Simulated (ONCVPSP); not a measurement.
**An ONCV potential for Li, from input to tests**

Do these settings give a usable potential? It is generated, then checked for transferability, scattering, ghosts and hardness.

Program: ONCVPSP 4.0.1.1 (patched build). Reference atom: LDA (Perdew-Wang 92), scalar-relativistic, spherical and spin-unpolarised. All values are calculated.

## 1. The atom and the settings

The settings as typed:

| Quantity | Value |
| --- | --- |
| element | lithium (Li, Z = 3) |
| type | optimised norm-conserving Vanderbilt (ONCV) |
| frozen core | none |
| valence charge | 3 |
| reference configuration | 1s2 2s1 |
| partial waves | 1s+2s: rc 1.00 bohr, ncon 3, nbas 7, qcut 10.2 1/bohr, 3 projectors, debl 2.6 Ha; p scattering state at 0.37 Ha: rc 0.75 bohr, ncon 3, nbas 6, qcut 9.1 1/bohr, 3 projectors, debl 2.5 Ha; d scattering state at 0.02 Ha: rc 1.00 bohr, ncon 4, nbas 8, qcut 8.4 1/bohr, 2 projectors, debl 0.4 Ha |
| local potential | polynomial inside 0.55 bohr (lpopt 5, dvloc0 1 Ha) |
| core correction | not asked for |

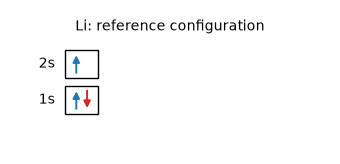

The outer shells as boxes. The arrows follow Hund's rule for the drawing; the calculation itself is spin-unpolarised.

An earlier all-electron run gives the scale for the radii.

All-electron outer shells of the reference configuration (LDA (PZ), scalar-relativistic, ld1.x):

| shell | level (eV) | outermost node (bohr) | outermost maximum (bohr) |
| --- | --- | --- | --- |
| 1s | -51.10 | – | 0.36 |
| 2s | -2.88 | 0.84 | 3.12 |
| 2p | -1.13 | – | 3.91 |

## 2. Generating the potential

Contents of Li.dat:

```
# ATOM AND REFERENCE CONFIGURATION
# atsym  z   nc   nv     iexc    psfile
  Li 3.00    0    2  -001012      upf
#
#   n    l    f
    1    0    2.00
    2    0    1.00
#
# PSEUDOPOTENTIAL AND OPTIMIZATION
# lmax
    2
#
#   l,   rc,      ep,       ncon, nbas, qcut
    0    1.00    0.00    3    7   10.20
    1    0.75    0.37    3    6    9.10
    2    1.00    0.02    4    8    8.40
#
# LOCAL POTENTIAL
# lloc, lpopt,  rc(5),   dvloc0
    4    5    0.55    1.00
#
# VANDERBILT-KLEINMAN-BYLANDER PROJECTORs
# l, nproj, debl
    0    3    2.60
    1    3    2.50
    2    2    0.40
#
# MODEL CORE CHARGE
# icmod, fcfact, rcfact
    0    0.00    0.00
#
# LOG DERIVATIVE ANALYSIS
# epsh1, epsh2, depsh
   -3.00    5.00    0.02
#
# OUTPUT GRID
# rlmax, drl
    6.00    0.01
#
# TEST CONFIGURATIONS
# ncnf
    4
# nvcnf
#   n    l    f
    2
    1    0    2.00
    2    0    0.00
#
    2
    1    0    2.00
    2    0    0.50
#
    3
    1    0    2.00
    2    0    0.00
    2    1    1.00
#
    2
    1    0    1.00
    2    0    1.00
#
```

Command:

```sh
$ oncvpsp.x < Li.dat > Li.out
```

What the program wrote to Li.out (without the consistency checks and plot data):

```text
ONCVPSP  (Optimized Norm-Conservinng Vanderbilt PSeudopotential)
scalar-relativistic version 4.0.1.1, modified

#   n    l    f        energy (Ha)
    1    0    2.00    -1.8783780E+00
    2    0    1.00    -1.0560789E-01

Reference configufation results
  iterations    22
  all-electron total energy (Ha)   -7.33540059D+00

Begin loop to  construct optimized pseudo wave functions
and semi-local pseudopoentials for all angular momenta

   Wellstate for l =  0  n =  3
     eigenvalue =   2.4944
     asymptotic potential =   2.9944
     half-point radius =  2.3985

Calculating optimized projector #   1

 for l=   0

    Fraction of norm inside rc  0.876782
    Optimizing pswf for qcut=  10.19 a_B^-1,  ecut=  51.94 Ha
    Residual kinetic energy error=  2.97D-05 Ha

    Energy error per electron        Cutoff
         Ha          eV             Ha
         0.01000     0.27211       31.62
         0.00100     0.02721       40.57
         0.00010     0.00272       47.69
         0.00001     0.00027      122.99

Calculating optimized projector #   2

 for l=   0

    Fraction of norm inside rc  0.015703
    Optimizing pswf for qcut=  10.19 a_B^-1,  ecut=  51.94 Ha
    Residual kinetic energy error=  3.15D-06 Ha

    Energy error per electron        Cutoff
         Ha          eV             Ha
         0.01000     0.27211       16.32
         0.00100     0.02721       29.38
         0.00010     0.00272       39.92
         0.00001     0.00027       48.05

Calculating optimized projector #   3

 for l=   0

    Fraction of norm inside rc  0.068619
    Optimizing pswf for qcut=  10.19 a_B^-1,  ecut=  51.94 Ha
    Residual kinetic energy error=  6.49D-05 Ha

    Energy error per electron        Cutoff
         Ha          eV             Ha
         0.01000     0.27211       29.12
         0.00100     0.02721       41.00
         0.00010     0.00272       50.37
         0.00001     0.00027       76.41

   Wellstate for l =  1  n =  2
     eigenvalue =   0.3700
     asymptotic potential =   0.8700
     half-point radius =  2.5762

   Wellstate for l =  1  n =  3
     eigenvalue =   2.8700
     asymptotic potential =   3.3700
     half-point radius =  2.0420

   Wellstate for l =  1  n =  4
     eigenvalue =   5.3700
     asymptotic potential =   5.8700
     half-point radius =  2.1886

Calculating optimized projector #   1

 for l=   1

    Fraction of norm inside rc  0.030895
    Optimizing pswf for qcut=   9.07 a_B^-1,  ecut=  41.16 Ha
    Residual kinetic energy error=  4.62D-05 Ha

    Energy error per electron        Cutoff
         Ha          eV             Ha
         0.01000     0.27211        7.48
         0.00100     0.02721       19.84
         0.00010     0.00272       35.59
         0.00001     0.00027       94.61

Calculating optimized projector #   2

 for l=   1

    Fraction of norm inside rc  0.076031
    Optimizing pswf for qcut=   9.07 a_B^-1,  ecut=  41.16 Ha
    Residual kinetic energy error=  2.36D-04 Ha

    Energy error per electron        Cutoff
         Ha          eV             Ha
         0.01000     0.27211       15.40
         0.00100     0.02721       31.64
         0.00010     0.00272       46.93
         0.00001     0.00027      116.31

Calculating optimized projector #   3

 for l=   1

    Fraction of norm inside rc  0.065758
    Optimizing pswf for qcut=   9.07 a_B^-1,  ecut=  41.16 Ha
    Residual kinetic energy error=  4.94D-04 Ha

    Energy error per electron        Cutoff
         Ha          eV             Ha
         0.01000     0.27211       19.18
         0.00100     0.02721       36.41
         0.00010     0.00272       51.50
         0.00001     0.00027      106.78

   Wellstate for l =  2  n =  3
     eigenvalue =   0.0200
     asymptotic potential =   0.5200
     half-point radius = 64.4455

   Wellstate for l =  2  n =  4
     eigenvalue =   0.4200
     asymptotic potential =   0.9200
     half-point radius =  9.8092

Calculating optimized projector #   1

 for l=   2

    Fraction of norm inside rc  0.000003
    Optimizing pswf for qcut=   8.40 a_B^-1,  ecut=  35.24 Ha
    Residual kinetic energy error=  1.81D-07 Ha

    Energy error per electron        Cutoff
         Ha          eV             Ha
         0.01000     0.27211        0.05
         0.00100     0.02721        0.27
         0.00010     0.00272        0.62
         0.00001     0.00027        1.46

Calculating optimized projector #   2

 for l=   2

    Fraction of norm inside rc  0.000537
    Optimizing pswf for qcut=   8.40 a_B^-1,  ecut=  35.24 Ha
    Residual kinetic energy error=  5.34D-08 Ha

    Energy error per electron        Cutoff
         Ha          eV             Ha
         0.01000     0.27211        1.07
         0.00100     0.02721        2.08
         0.00010     0.00272        5.19
         0.00001     0.00027       11.16

Construct Vanderbilt / Kleinmman-Bylander projectors

B matrix Hermiticity error, ll=   0
   1   2    3.4676E-05
   1   3   -1.8533E-04
   2   3    2.3844E-05

  Orthonormal projector coefficients -7.4097E+00 -3.9510E+00 -1.2001E+00

B matrix Hermiticity error, ll=   1
   1   2    2.4431E-05
   1   3   -5.9751E-05
   2   3    5.9618E-05

  Orthonormal projector coefficients -2.1725E+02 -4.0670E+00 -1.0295E+00

B matrix Hermiticity error, ll=   2
   1   2    1.2179E-09

  Orthonormal projector coefficients -1.0250E+02 -1.4978E+00

Pseudoatom total energy   -7.186640

Diagnostic tests using Vanderbilt-Kleinman-Bylander pseudopotentials
  1 or more projectors used as specified by nproj input data

   l    rcore       rmatch      e in        delta e   norm test  slope test

   0   1.0028271   1.0332751  -1.8783780  -0.0000455   1.0000306   1.0000122
   0   1.0028271   1.0332751  -0.1056079   0.0000009   1.0000260   1.0000229
   0   1.0028271   1.0332751   2.4943921  -0.0000140   1.0001689   1.0001689

   1   0.7525286   0.7753770   0.3700000   0.0000654   1.0000749   1.0000749
   1   0.7525286   0.7753770   2.8700000   0.0000769   1.0001352   1.0001352
   1   0.7525286   0.7753770   5.3700000   0.0000757   1.0002217   1.0002217

   2   1.0028271   1.0332751   0.0200000  -0.0000030   1.0000338   1.0000338
   2   1.0028271   1.0332751   0.4200000   0.0000014   1.0000372   1.0000372

 Testing for bound ghosts
   n   l    E NL Schr. Eq   E Basis Diag.   E Cutoff

   1   0       -1.878423       -1.877637    260.95
   2   0       -0.105607        0.502139    260.95

       1                      -18.707322    387.29  WARNING - GHOST(-)
   2   1       -0.041393        0.989515    387.29

 Testing for highly-localized positive-energy ghosts
       l    <radius>/rc     E Basis Diag.   E Cutoff

       2        0.588365      151.413325    338.12  WARNING - GHOST(+)

Test configuration 0

   n   l     f        eae           eps        diff
   1   0  2.0000   -1.87837795   -1.87842341   -4.55D-05
   2   0  1.0000   -0.10560789   -0.10560695    9.45D-07

    Total energies and differences
      AE_ref= -7.33540059D+00  AE_tst= -7.33540059D+00  dif=  0.00D+00
      PS_ref= -7.18664031D+00  PS_tst= -7.18664031D+00  dif=  8.88D-16
      PSP excitation error= -8.88D-16

Test configuration 1

   n   l     f        eae           eps        diff
   1   0  2.0000   -2.19013228   -2.18935273    7.80D-04

    Total energies and differences
      AE_ref= -7.33540059D+00  AE_tst= -7.14295257D+00  dif=  1.92D-01
      PS_ref= -7.18664031D+00  PS_tst= -6.99420195D+00  dif=  1.92D-01
      PSP excitation error=  9.66D-06

Test configuration 2

   n   l     f        eae           eps        diff
   1   0  2.0000   -2.02100373   -2.02073125    2.72D-04
   2   0  0.5000   -0.19545160   -0.19544312    8.48D-06

    Total energies and differences
      AE_ref= -7.33540059D+00  AE_tst= -7.26032484D+00  dif=  7.51D-02
      PS_ref= -7.18664031D+00  PS_tst= -7.11156623D+00  dif=  7.51D-02
      PSP excitation error=  1.68D-06

Test configuration 3

   n   l     f        eae           eps        diff
   1   0  2.0000   -1.93142801   -1.93035452    1.07D-03
   2   1  1.0000   -0.05812177   -0.05812237   -6.01D-07

    Total energies and differences
      AE_ref= -7.33540059D+00  AE_tst= -7.27098793D+00  dif=  6.44D-02
      PS_ref= -7.18664031D+00  PS_tst= -7.12224231D+00  dif=  6.44D-02
      PSP excitation error=  1.47D-05

Test configuration 4

   n   l     f        eae           eps        diff
   1   0  1.0000   -3.11111496   -3.04904376    6.21D-02
   2   0  1.0000   -0.45193442   -0.44945616    2.48D-03

    Total energies and differences
      AE_ref= -7.33540059D+00  AE_tst= -4.85889223D+00  dif=  2.48D+00
      PS_ref= -7.18664031D+00  PS_tst= -4.73707798D+00  dif=  2.45D+00
      PSP excitation error=  2.69D-02
```

Run time: 6.3 s. Hardware: 1 thread of Neoverse-N1, shared host.

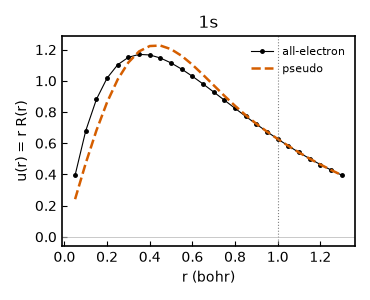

Bound waves of the atom and their pseudo partners (1s), with the matching radii dotted. The curves join 26 sampled radii.

## 3. Transferability, from the output's test configurations

The tests as a table, with energies relative to 1s2 2s1.

```tsv
valence configuration	charge	ΔE all-electron (eV)	error AE − PS (meV)
1s2 2s0	+1	5.237	+0.3
1s2 2s0.5	+0.5	2.043	0.0
1s2 2s0 2p1	0	1.753	+0.4
1s1 2s1	+1	67.388	+732
```

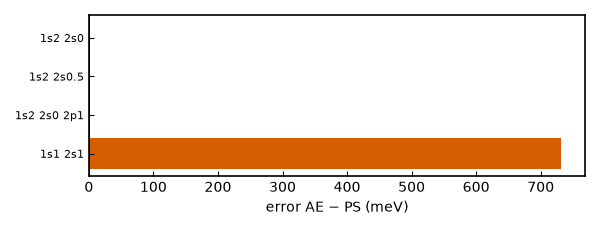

Error of the potential in each test configuration.

## 4. Scattering by logarithmic derivatives

Taken from the files of the generation run. The phase is arctan(r·R′/R) of the radial function R, unwrapped, with energies in Ha. A pole is an energy at which the radial function vanishes at the test radius. The pseudo phase is shifted by a multiple of π to meet the all-electron one at the reference energy. Levels narrower than the energy grid can be missing from the poles. The last column is the largest difference on the grid between −0.5 and +0.5 Ha.

| channel | radius (bohr) | reference (Ha) | poles AE | poles PS | window around the reference with phases within 0.05 rad (Ha) | largest difference near zero (rad) |
| --- | --- | --- | --- | --- | --- | --- |
| s | 1.01 | -0.11 | -0.99 | -0.99 | the whole range | 0.000 |
| p | 0.76 | 0.37 | none | none | the whole range | 0.000 |
| d | 1.01 | 0.02 | none | none | the whole range | 0.000 |

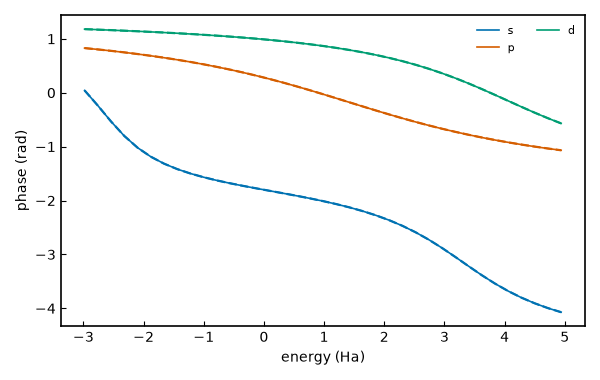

All-electron (solid) and pseudo (dashed) phases against energy.

## 5. Convergence and ghost test

Read off the output, the cutoffs (Ha) at which the residual kinetic energy of the hardest occupied pseudo-wave falls to 1 and 0.1 mHa per electron: 41 Ha and 48 Ha.

The program's own ghost test: GHOST(-) flagged for p at -509.1 eV; GHOST(+) flagged for d at 4120.2 eV.

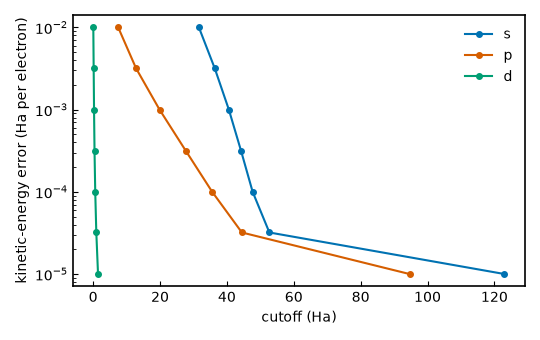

Convergence profile of the first projector's wave in each channel.

## 6. Summary of results

| quantity | value |
| --- | --- |
| cutoffs for 1 and 0.1 mHa per electron, occupied waves | 41 Ha and 48 Ha |
| bound ghosts | p at -509.05 eV |
| GHOST(+) flags | d at 4120 eV |
| largest test error (AE − PS) | +732 meV, for 1s1 2s1 |
| largest phase difference near zero energy, channels read | 0.000 rad |

A bound ghost (p) makes it unfit for use: electrons can fall into a state that the atom doesn't have. By total energies transferability is poor: the largest error is 732 meV on 67.4 eV, for 1s1 2s1. That test lies far up in energy; among those under 40 eV, nearer to bonding, the largest error is 0.4 meV. It counts as hard, with 41 Ha needed at the looser tolerance. At the looser tolerance the 1s wave is the slowest; 2s needs 29 Ha. Near zero energy the phases of the channels with partial waves agree within 0.001 rad. The program also flags highly localised states, GHOST(+) (d). All of this concerns the isolated atom, not yet a solid.
